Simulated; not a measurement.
# SrSI (element-swapped structure): how the settings move a single-point run

Question: which choices in the input matter for SrSI (element-swapped structure)?

Method: reference: DFT PBE, plane waves, PAW, scalar-relativistic, no spin polarisation.

## (1) Starting point

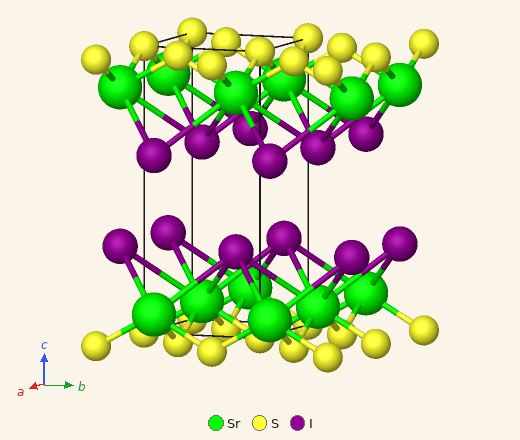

The starting structure, seen slightly off an axis (strontium green, sulfur yellow, iodine purple). 2×2×1 cells are drawn. Atoms on the faces are drawn again on the opposite ones.

Structure file:

```cif
data_structure
_symmetry_space_group_name_H-M 'P 1'
_symmetry_Int_Tables_number 1
_cell_length_a 4.1206
_cell_length_b 4.1206
_cell_length_c 9.4795
_cell_angle_alpha 90.000
_cell_angle_beta 90.000
_cell_angle_gamma 90.000
_cell_volume 160.95
loop_
_atom_site_label
_atom_site_type_symbol
_atom_site_fract_x
_atom_site_fract_y
_atom_site_fract_z
_atom_site_occupancy
Sr1 Sr 0.00000 0.50000 0.12000 1
Sr2 Sr 0.50000 0.00000 0.88000 1
S1 S 0.00000 0.00000 0.00000 1
S2 S 0.50000 0.50000 0.00000 1
I1 I 0.00000 0.50000 0.67500 1
I2 I 0.50000 0.00000 0.32500 1
```

## (2) Reference

Input file input.yaml:

```yaml
crystal:
  lattice:
    - [4.120579, 0.0, 0.0]
    - [0.0, 4.120579, 0.0]
    - [0.0, 0.0, 9.479499]
  atoms:
    - { symbol: Sr, position: [0.0, 0.5, 0.12] }
    - { symbol: Sr, position: [0.5, 0.0, 0.88] }
    - { symbol: S, position: [0.0, 0.0, 0.0] }
    - { symbol: S, position: [0.5, 0.5, 0.0] }
    - { symbol: I, position: [0.0, 0.5, 0.675] }
    - { symbol: I, position: [0.5, 0.0, 0.325] }
  symmetry: { tolerance: 0.0003 }
kpoints:
  mp_grid: { grid: [5, 5, 2], shift: [0, 0, 0] }
magnetization:
  spin_polarized: false
scf:
  occupations: { method: fermi_dirac }
hamiltonian:
  pseudopotentials: { kind: paw }
  xc: pbe
basis:
  ecutwfc: 420
output:
  forces: true
  stress: true
  eigenvalues: true
```

Command:

```sh
dft run input.yaml --threads 1 --pin off --max-ram 2560MiB --backend cpu --events-out ev --progress --plain --runs-dir out
```

The program printed (excerpt; [...] marks lines left out):

```text
Warning: RAYON_NUM_THREADS=1 ignored (pool sized by the plan → 1); use --threads N
[...]
Pseudopotentials: kind: paw
Pseudopotential: Sr, paw, valence charge 10, recommended cutoff 420 eV (normal), Sr.paw
Pseudopotential: S, paw, valence charge 6, recommended cutoff 420 eV (normal), S.paw
Pseudopotential: I, paw, valence charge 17, recommended cutoff 420 eV (normal), I.paw
Functional definition: PBE
[...]
Crystal: 6 atoms, lattice volume = 160.954 Å³
Basis set: ecut = 420 eV, 3127 PW (Γ), exchange–correlation on 60×60×128 points (8 copies of the dense FFT grid, shifted against one another)
Bands: 40, of which v1, the nominal top of the filled ones, is band 33 counted from 1 (32 counted from 0)
Symmetry: 16 space group operations
Space group: P4/nmm (ITA 129), of the structure as read, at distance tolerance 1.6e-3 Å
k-points: 12 of 50
[...]
SCF iter   1: F=—  HF=-23917.557468 eV  |F-HF|=—  |Δ(HF+E_count)|=         —  Δρ=3.71e-3  dr2=2.20e-2  ethr=1.77e-3  ⟨swp⟩=10.3  Hψ=2686  notcnv=0  defer=8
[...]
SCF iter   7: F=-23917.552324 eV  HF=-23917.552324 eV  |F-HF|=3.22e-9  |Δ(HF+E_count)|=   7.04e-8  Δρ=2.64e-6  dr2=8.86e-9  ethr=1.52e-10  ⟨swp⟩=12.7  Hψ=2473  notcnv=0
[...]
SCF converged after 7 iterations
Free energy (F): -23917.552324 eV
[...]
E sigma→0 (E₀):  -23917.459146 eV
Entropy (-TS):   -0.186356 eV (-31.059 meV/atom)
Fermi energy:    7.215143 eV
[...]
--- Forces (eV/Å), atoms counted from 1 ---
  atom   1  Sr     0.00000000     0.00000000     9.14847187
  atom   2  Sr     0.00000000     0.00000000    -9.14847187
  atom   3  S      0.00000000     0.00000000     0.00000000
  atom   4  S      0.00000000     0.00000000     0.00000000
  atom   5  I      0.00000000     0.00000000    -0.45889259
  atom   6  I      0.00000000     0.00000000     0.45889259
[...]
--- Stress (GPa, compression-positive) ---
       33.118321       0.000000       0.000000
        0.000000      33.118321       0.000000
        0.000000       0.000000      23.667147
  P = ⅓ Tr σ = 29.9679 GPa (299.679 kbar)
--- Band table (eV; the first three rows and the last of 12) ---
[...]
```

It took 5 s on 1 thread of Arm Neoverse V2, shared host; peak memory 0.4 GiB.

## (3) Changing settings: mp_grid.grid [2, 2, 1], preconditioner resta

Edit input.yaml of step 2 so:

```diff
@@ -14,3 +14,3 @@
 kpoints:
-  mp_grid: { grid: [5, 5, 2], shift: [0, 0, 0] }
+  mp_grid: { grid: [2, 2, 1], shift: [0, 0, 0] }
 magnetization:
@@ -19,2 +19,3 @@
   occupations: { method: fermi_dirac }
+  mixing: { preconditioner: resta }
 hamiltonian:
```

Command:

```sh
dft run input.yaml --threads 1 --pin off --max-ram 2560MiB --backend cpu --events-out ev --progress --plain --runs-dir out
```

The program printed (excerpt; [...] marks lines left out):

```text
Warning: RAYON_NUM_THREADS=1 ignored (pool sized by the plan → 1); use --threads N
[...]
Pseudopotentials: kind: paw
Pseudopotential: Sr, paw, valence charge 10, recommended cutoff 420 eV (normal), Sr.paw
Pseudopotential: S, paw, valence charge 6, recommended cutoff 420 eV (normal), S.paw
Pseudopotential: I, paw, valence charge 17, recommended cutoff 420 eV (normal), I.paw
Functional definition: PBE
[...]
Crystal: 6 atoms, lattice volume = 160.954 Å³
Basis set: ecut = 420 eV, 3127 PW (Γ), exchange–correlation on 60×60×128 points (8 copies of the dense FFT grid, shifted against one another)
Bands: 40, of which v1, the nominal top of the filled ones, is band 33 counted from 1 (32 counted from 0)
Symmetry: 16 space group operations
Space group: P4/nmm (ITA 129), of the structure as read, at distance tolerance 1.6e-3 Å
k-points: 3 of 4
[...]
SCF iter   1: F=—  HF=-23917.009733 eV  |F-HF|=—  |Δ(HF+E_count)|=         —  Δρ=1.37e-2  dr2=2.30e0  ethr=1.77e-3  ⟨swp⟩=10.7  Hψ=701  notcnv=0  defer=1
[...]
SCF iter  13: F=-23916.829308 eV  HF=-23916.829309 eV  |F-HF|=2.84e-8  |Δ(HF+E_count)|=   7.57e-8  Δρ=2.27e-6  dr2=3.38e-8  ethr=1.52e-10  ⟨swp⟩=13.7  Hψ=635  notcnv=0
[...]
SCF converged after 13 iterations
Free energy (F): -23916.829308 eV
[...]
E sigma→0 (E₀):  -23916.726220 eV
Entropy (-TS):   -0.206177 eV (-34.363 meV/atom)
Fermi energy:    7.207192 eV
[...]
--- Forces (eV/Å), atoms counted from 1 ---
  atom   1  Sr     0.00000000     0.00000000     9.39898167
  atom   2  Sr     0.00000000     0.00000000    -9.39898167
  atom   3  S     -0.00000000     0.00000000     0.00000000
  atom   4  S     -0.00000000     0.00000000     0.00000000
  atom   5  I      0.00000000     0.00000000    -0.17724751
  atom   6  I      0.00000000     0.00000000     0.17724751
[...]
--- Stress (GPa, compression-positive) ---
       38.651566       0.000000       0.000000
        0.000000      38.651566       0.000000
        0.000000       0.000000      20.615377
  P = ⅓ Tr σ = 32.6395 GPa (326.395 kbar)
--- Band table (eV) ---
[...]
```

Wall time 1.9 s (1 thread of Arm Neoverse V2, shared host); peak memory 0.34 GiB.

Changing the k-point mesh and mixing moves the energy by +120.5 meV/atom, and the pressure goes from 30.0 to 32.6 GPa and the largest force goes from 9.15 to 9.40 eV/Å. Sampling errors of the energy have no fixed sign. Of the settings changed, the mesh is the one that moves energies this far. Cost: 13 SCF cycles against 7, 1.9 s against 5 s. The variant is not converged in its settings.

## (4) Variant: preconditioner none

Edit input.yaml of step 2 so:

```diff
@@ -19,2 +19,3 @@
   occupations: { method: fermi_dirac }
+  mixing: { preconditioner: none }
 hamiltonian:
```

Command:

```sh
dft run input.yaml --threads 1 --pin off --max-ram 2560MiB --backend cpu --events-out ev --progress --plain --runs-dir out
```

The program printed (excerpt; [...] marks lines left out):

```text
Warning: RAYON_NUM_THREADS=1 ignored (pool sized by the plan → 1); use --threads N
[...]
Pseudopotentials: kind: paw
Pseudopotential: Sr, paw, valence charge 10, recommended cutoff 420 eV (normal), Sr.paw
Pseudopotential: S, paw, valence charge 6, recommended cutoff 420 eV (normal), S.paw
Pseudopotential: I, paw, valence charge 17, recommended cutoff 420 eV (normal), I.paw
Functional definition: PBE
[...]
Crystal: 6 atoms, lattice volume = 160.954 Å³
Basis set: ecut = 420 eV, 3127 PW (Γ), exchange–correlation on 60×60×128 points (8 copies of the dense FFT grid, shifted against one another)
Bands: 40, of which v1, the nominal top of the filled ones, is band 33 counted from 1 (32 counted from 0)
Symmetry: 16 space group operations
Space group: P4/nmm (ITA 129), of the structure as read, at distance tolerance 1.6e-3 Å
k-points: 12 of 50
[...]
SCF iter   9: F=-23917.552324 eV  HF=-23917.552324 eV  |F-HF|=4.55e-10  |Δ(HF+E_count)|=   4.15e-8  Δρ=2.05e-6  dr2=5.97e-9  ethr=8.02e-11  ⟨swp⟩=3.0  Hψ=1635  notcnv=0
[...]
SCF converged after 9 iterations
Free energy (F): -23917.552324 eV
[...]
E sigma→0 (E₀):  -23917.459146 eV
Entropy (-TS):   -0.186355 eV (-31.059 meV/atom)
Fermi energy:    7.215135 eV
[...]
--- Forces (eV/Å), atoms counted from 1 ---
  atom   1  Sr     0.00000000     0.00000000     9.14856478
  atom   2  Sr     0.00000000     0.00000000    -9.14856478
  atom   3  S      0.00000000     0.00000000     0.00000000
  atom   4  S      0.00000000     0.00000000    -0.00000000
  atom   5  I     -0.00000000     0.00000000    -0.45886809
  atom   6  I     -0.00000000     0.00000000     0.45886809
[...]
--- Stress (GPa, compression-positive) ---
       33.118341       0.000000       0.000000
        0.000000      33.118341       0.000000
        0.000000       0.000000      23.667049
  P = ⅓ Tr σ = 29.9679 GPa (299.679 kbar)
--- Band table (eV; the first three rows and the last of 12) ---
[...]
```

It took 5.6 s on 1 thread of Arm Neoverse V2, shared host; peak memory 0.39 GiB.

With the changed mixing the energy agrees within 0.5 meV/atom. Cost: 9 SCF cycles against 7.

## (5) Changing settings: preconditioner kerker_dos

Edit input.yaml of step 2 so:

```diff
@@ -19,2 +19,3 @@
   occupations: { method: fermi_dirac }
+  mixing: { preconditioner: kerker_dos }
 hamiltonian:
```

Command:

```sh
dft run input.yaml --threads 1 --pin off --max-ram 2560MiB --backend cpu --events-out ev --progress --plain --runs-dir out
```

The program printed (excerpt; [...] marks lines left out):

```text
Warning: RAYON_NUM_THREADS=1 ignored (pool sized by the plan → 1); use --threads N
[...]
Pseudopotentials: kind: paw
Pseudopotential: Sr, paw, valence charge 10, recommended cutoff 420 eV (normal), Sr.paw
Pseudopotential: S, paw, valence charge 6, recommended cutoff 420 eV (normal), S.paw
Pseudopotential: I, paw, valence charge 17, recommended cutoff 420 eV (normal), I.paw
Functional definition: PBE
[...]
Crystal: 6 atoms, lattice volume = 160.954 Å³
Basis set: ecut = 420 eV, 3127 PW (Γ), exchange–correlation on 60×60×128 points (8 copies of the dense FFT grid, shifted against one another)
Bands: 40, of which v1, the nominal top of the filled ones, is band 33 counted from 1 (32 counted from 0)
Symmetry: 16 space group operations
Space group: P4/nmm (ITA 129), of the structure as read, at distance tolerance 1.6e-3 Å
k-points: 12 of 50
[...]
SCF iter   9: F=-23917.552324 eV  HF=-23917.552324 eV  |F-HF|=5.24e-8  |Δ(HF+E_count)|=   1.25e-7  Δρ=2.63e-6  dr2=7.63e-8  ethr=1.52e-10  ⟨swp⟩=11.7  Hψ=2566  notcnv=0
[...]
SCF converged after 9 iterations
Free energy (F): -23917.552324 eV
[...]
E sigma→0 (E₀):  -23917.459150 eV
Entropy (-TS):   -0.186348 eV (-31.058 meV/atom)
Fermi energy:    7.215154 eV
[...]
--- Forces (eV/Å), atoms counted from 1 ---
  atom   1  Sr     0.00000000     0.00000000     9.14873517
  atom   2  Sr     0.00000000     0.00000000    -9.14873517
  atom   3  S      0.00000000     0.00000000     0.00000000
  atom   4  S      0.00000000     0.00000000    -0.00000000
  atom   5  I      0.00000000     0.00000000    -0.45873002
  atom   6  I      0.00000000     0.00000000     0.45873002
[...]
--- Stress (GPa, compression-positive) ---
       33.118384       0.000000       0.000000
        0.000000      33.118384       0.000000
        0.000000       0.000000      23.667556
  P = ⅓ Tr σ = 29.9681 GPa (299.681 kbar)
--- Band table (eV; the first three rows and the last of 12) ---
[...]
```

Wall time 5.5 s (1 thread of Arm Neoverse V2, shared host); peak memory 0.39 GiB.

With the changed mixing the energy agrees within 0.5 meV/atom. Cost: 9 SCF cycles against 7.

## (6) Variant: mp_grid.shift [0.5, 0.5, 0.5], dr2_threshold 1.0e-06

Edit input.yaml of step 2 so:

```diff
@@ -14,3 +14,3 @@
 kpoints:
-  mp_grid: { grid: [5, 5, 2], shift: [0, 0, 0] }
+  mp_grid: { grid: [5, 5, 2], shift: [0.5, 0.5, 0.5] }
 magnetization:
@@ -19,2 +19,3 @@
   occupations: { method: fermi_dirac }
+  convergence: { dr2_threshold: 1.0e-06 }
 hamiltonian:
```

Command:

```sh
dft run input.yaml --threads 1 --pin off --max-ram 2560MiB --backend cpu --events-out ev --progress --plain --runs-dir out
```

The program printed (excerpt; [...] marks lines left out):

```text
Warning: scf.convergence.dr2_threshold = 1e-6 eV is looser than this run's default, which is 1e-7 eV or tighter. The error in the forces grows as the threshold's square root, so leave the key out unless less accurate forces are enough
Warning: output.stress: scf.convergence.dr2_threshold = 1e-6 eV is looser than the 6e-10 eV advised for a printed stress (1e-10 eV for each atom of the cell: 6). What an SCF threshold leaves in a stress goes as its square root, and in the free energy as the threshold itself, and one [...]
Warning: RAYON_NUM_THREADS=1 ignored (pool sized by the plan → 1); use --threads N
[...]
Pseudopotentials: kind: paw
Pseudopotential: Sr, paw, valence charge 10, recommended cutoff 420 eV (normal), Sr.paw
Pseudopotential: S, paw, valence charge 6, recommended cutoff 420 eV (normal), S.paw
Pseudopotential: I, paw, valence charge 17, recommended cutoff 420 eV (normal), I.paw
Functional definition: PBE
[...]
Crystal: 6 atoms, lattice volume = 160.954 Å³
Basis set: ecut = 420 eV, 3127 PW (Γ), exchange–correlation on 60×60×128 points (8 copies of the dense FFT grid, shifted against one another)
[...]
Symmetry: 16 space group operations
Space group: P4/nmm (ITA 129), of the structure as read, at distance tolerance 1.6e-3 Å
k-points: 6 of 50
[...]
SCF iter   1: F=—  HF=-23917.573153 eV  |F-HF|=—  |Δ(HF+E_count)|=         —  Δρ=3.23e-3  dr2=1.53e-2  ethr=1.77e-3  ⟨swp⟩=9.3  Hψ=1280  notcnv=0  defer=5
[...]
SCF iter   6: F=-23917.569593 eV  HF=-23917.569593 eV  |F-HF|=2.97e-7  |Δ(HF+E_count)|=   2.67e-7  Δρ=1.17e-5  dr2=5.12e-7  ethr=1.52e-9  ⟨swp⟩=10.5  Hψ=1350  notcnv=0
[...]
SCF converged after 6 iterations
Free energy (F): -23917.569593 eV
[...]
E sigma→0 (E₀):  -23917.489620 eV
Entropy (-TS):   -0.159946 eV (-26.658 meV/atom)
Fermi energy:    7.137537 eV
[...]
--- Forces (eV/Å), atoms counted from 1 ---
  atom   1  Sr     0.00000000     0.00000000     9.01106646
  atom   2  Sr     0.00000000     0.00000000    -9.01106646
  atom   3  S      0.00000000     0.00000000     0.00000000
  atom   4  S      0.00000000     0.00000000     0.00000000
  atom   5  I      0.00000000     0.00000000    -0.40477507
  atom   6  I      0.00000000     0.00000000     0.40477507
[...]
--- Stress (GPa, compression-positive) ---
       33.344011       0.000000       0.000000
        0.000000      33.344011       0.000000
        0.000000       0.000000      22.584399
  P = ⅓ Tr σ = 29.7575 GPa (297.575 kbar)
--- Band table (eV; the first three rows and the last of 6) ---
[...]
```

It took 2.9 s on 1 thread of Arm Neoverse V2, shared host; peak memory 0.38 GiB.

Changing the k-point mesh and convergence setting moves the energy by -2.9 meV/atom, and the largest force goes from 9.15 to 9.01 eV/Å. The energy is not variational in the mesh, so the sign tells nothing. Of the settings changed, the mesh is the one that moves energies this far. Cost: 6 SCF cycles against 7, 2.9 s against 5 s.

## (7) Side by side

| run | ending | energy change | pressure (GPa) | gap (eV) | force (eV/Å) | cycles | time |
| --- | --- | --- | --- | --- | --- | --- | --- |
| reference | converged | 0 | 30.0 | 0.00 | 9.15 | 7 | 5 s |
| 1: mp_grid.grid [2, 2, 1], preconditioner resta | converged | +120.5 meV/atom | 32.6 | 0.00 | 9.40 | 13 | 1.9 s |
| 2: preconditioner none | converged | 0.0 meV/atom | 30.0 | 0.00 | 9.15 | 9 | 5.6 s |
| 3: preconditioner kerker_dos | converged | 0.0 meV/atom | 30.0 | 0.00 | 9.15 | 9 | 5.5 s |
| 4: mp_grid.shift [0.5, 0.5, 0.5], dr2_threshold 1.0e-06 | converged | -2.9 meV/atom | 29.8 | 0.00 | 9.01 | 6 | 2.9 s |

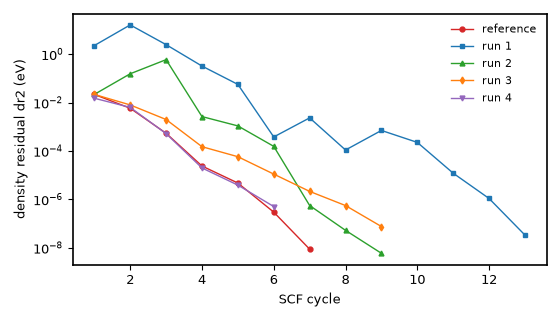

Residual by cycle in the longest SCF loop of each run; runs are numbered as in the table.

Of the converged runs whose energies compare with the reference's, «mp_grid.grid [2, 2, 1], preconditioner resta» moves the energy most (+120.5 meV/atom). Of the variants the dearest is «preconditioner none» (5.6 s), the cheapest «mp_grid.grid [2, 2, 1], preconditioner resta» (1.9 s), on a shared host. The structure is not at rest: the sound run finds 30 GPa, so these are no properties of the relaxed crystal. 

The reference is no final answer either: its mesh is coarse for a cell with so small a gap or none; the structure is made up and not relaxed.
